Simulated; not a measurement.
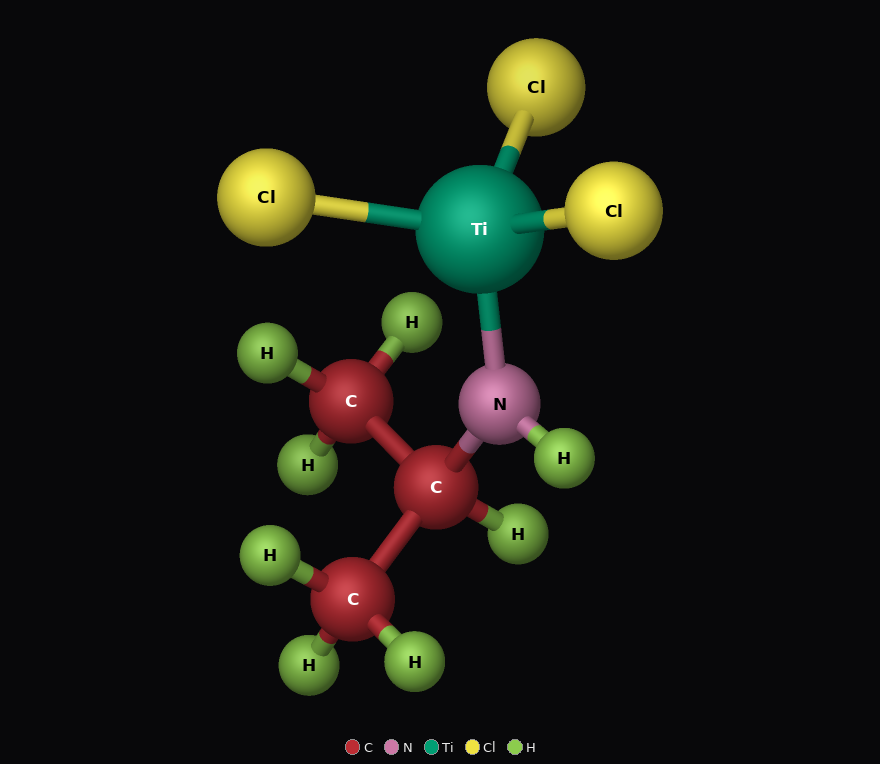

Starting geometry of the run.

Input:

```yaml
crystal:
  periodic: [false, false, false]
  atoms:
    - {symbol: C, position_ang: [1.365937, 0.516807, -0.524966]}
    - {symbol: C, position_ang: [0.619665, -0.090295, 0.647887]}
    - {symbol: C, position_ang: [0.798261, -1.600151, 0.708734]}
    - {symbol: N, position_ang: [-0.798806, 0.242085, 0.589133]}
    - {symbol: Ti, position_ang: [-1.923931, 0.955812, -0.666467]}
    - {symbol: Cl, position_ang: [-1.320126, 3.022237, -1.108071]}
    - {symbol: Cl, position_ang: [-1.779004, -0.253438, -2.496548]}
    - {symbol: Cl, position_ang: [-3.926544, 0.863087, 0.207904]}
    - {symbol: H, position_ang: [2.430431, 0.290700, -0.444047]}
    - {symbol: H, position_ang: [1.006836, 0.102864, -1.471232]}
    - {symbol: H, position_ang: [1.248503, 1.601223, -0.552348]}
    - {symbol: H, position_ang: [1.017913, 0.349544, 1.572632]}
    - {symbol: H, position_ang: [0.410722, -2.062371, -0.202238]}
    - {symbol: H, position_ang: [1.856490, -1.854114, 0.804635]}
    - {symbol: H, position_ang: [0.269441, -2.029472, 1.563210]}
    - {symbol: H, position_ang: [-1.298889, -0.077117, 1.415882]}
basis:
  gaussian: {orbitals: "6-31G*"}
hamiltonian: {xc: {name: BLYP}, dispersion: d3bj}
md: {timestep: 1 fs, n_steps: 50, ensemble: nvt_nose_hoover, temperature: 300, initial_velocities: maxwell_boltzmann, seed: 303}
```

It was started with:

```sh
dft run in.yaml --threads 5 --pin off --events-out ev --progress --plain --max-ram 66560MiB --backend cpu
```

What the program printed (its end):

```
mean field -65416.52685258 eV, -2404.0130209177 hartree, gradient 1.5e-5 eV, S^2 0.000000; 1 other end points of the search recorded, 0 dependent functions left out
the calculation of the forces begins
reference -65416.52733585 eV, -2404.0130386778 hartree; 53, 53 occupied and 116, 116 virtual orbitals, 2120 factors
md step    50: t =    50.00 fs  T =   200.6 K  F+E_penalty+E_count = -65417.65894128 eV  E_kin = 0.362932 eV  conserved = -65417.32193820 eV  (49 SCF iters, 3 dispersion substeps)
Total energy: -65417.65942456 eV, -2404.0546421703 hartree
Atom 0 at     1.382458     0.215160    -0.736560 Å, force     0.437435    -0.345095     1.326844 eV/Å
Atom 1 at     0.660465    -0.085347     0.679006 Å, force     1.011423    -0.061609    -1.204359 eV/Å
Atom 2 at     0.969962    -1.539451     1.192064 Å, force    -0.219072    -0.077569    -0.977944 eV/Å
Atom 3 at    -0.780154     0.172023     0.512048 Å, force     0.206035    -0.174111    -0.350886 eV/Å
Atom 4 at    -1.941907     0.912558    -0.722531 Å, force    -0.144799     0.875014    -0.087963 eV/Å
Atom 5 at    -1.357476     3.138876    -1.022049 Å, force    -0.175005    -1.017849     0.100107 eV/Å
Atom 6 at    -1.782086    -0.191086    -2.682682 Å, force    -0.076930     0.171963     0.331424 eV/Å
Atom 7 at    -3.962981     0.867644     0.288260 Å, force     0.483151    -0.089880    -0.322731 eV/Å
Atom 8 at     2.513951     0.088925    -0.661128 Å, force    -1.173088    -0.147793    -0.023177 eV/Å
Atom 9 at     0.948606    -0.473270    -1.494548 Å, force     0.327096     0.287815     0.185612 eV/Å
Atom 10 at     1.223428     1.266395    -1.023369 Å, force    -0.210825    -0.044927    -0.073306 eV/Å
Atom 11 at     0.994953     0.630349     1.455453 Å, force     0.254046     0.029554    -0.163807 eV/Å
Atom 12 at     0.625363    -2.297114     0.436343 Å, force     0.222925     0.481622     0.280561 eV/Å
Atom 13 at     2.079773    -1.679120     1.317464 Å, force    -0.800762     0.159571     0.204639 eV/Å
Atom 14 at     0.394325    -1.760460     2.108942 Å, force     0.376985     0.077310     0.161912 eV/Å
Atom 15 at    -1.270071    -0.069915     1.366873 Å, force    -0.518616    -0.124016     0.613074 eV/Å
Dipole moment:     0.619574    -0.505690     0.596769 e Å
```

The calculation finished and met its thresholds.

The run behind this (16 atoms in its input) needed 3.6 min of wall time on 5 threads of AMD EPYC 7R13. The host was shared with other jobs. The program was a development build.
